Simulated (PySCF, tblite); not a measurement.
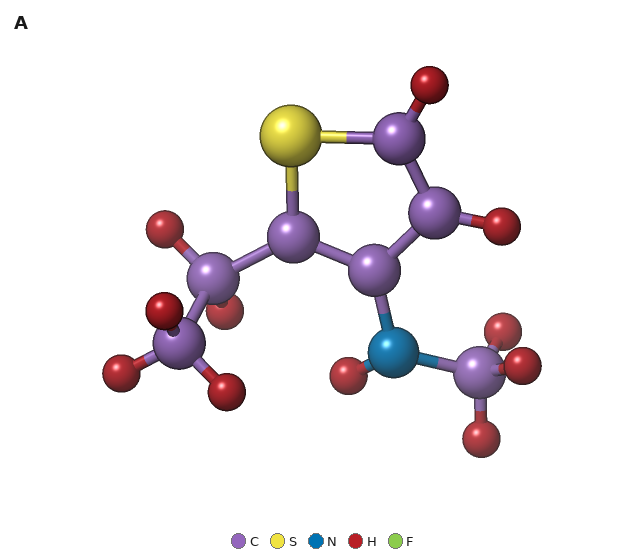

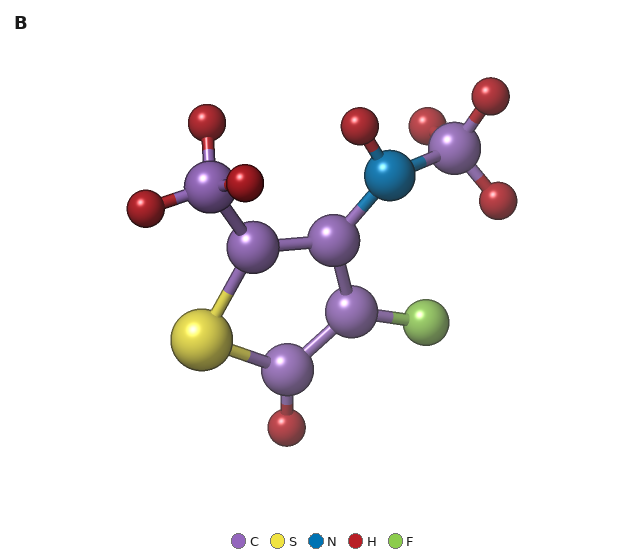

Two related species, optimised with GFN2-xTB; properties computed with PySCF 2.14.0. Both: charge 0, singlet.

Identify both.

A is C7H11NS (CCc1sccc1NC), B is C6H8FNS (CNc1c(F)csc1C).

Compare them. With PBE0/pcSseg-1: dipole moment (D), HOMO–LUMO gap (eV), HOMO energy (Kohn–Sham orbital) (eV), shielding of N (ppm), Hirshfeld charge of N (e), IAO charge of N (e). With GFN2-xTB: mean N–C length (Å), mean N–H length (Å).

| quantity | A | B |
| --- | --- | --- |
| dipole moment (D) | 1.89 | 2.15 |
| HOMO–LUMO gap (eV) | 5.41 | 5.54 |
| HOMO energy (Kohn–Sham orbital) (eV) | −5.44 | −5.66 |
| shielding of N (ppm) | 200.9 | 199.9 |
| Hirshfeld charge of N (e) | −0.13 | −0.14 |
| IAO charge of N (e) | −0.36 | −0.35 |
| mean N–C length (Å) | 1.417 | 1.416 |
| mean N–H length (Å) | 1.011 | 1.011 |

Each is one conformer, and GFN2-xTB frequency runs at these geometries show minima.

Wall times with 17 to 20 atoms in the input: PBE0/pcSseg-1 NMR shielding in PySCF (2 runs), 44 to 53 s each. They ran on one thread of Arm Neoverse V1. Each time covers all that its run computed. The hosts were shared with other jobs.
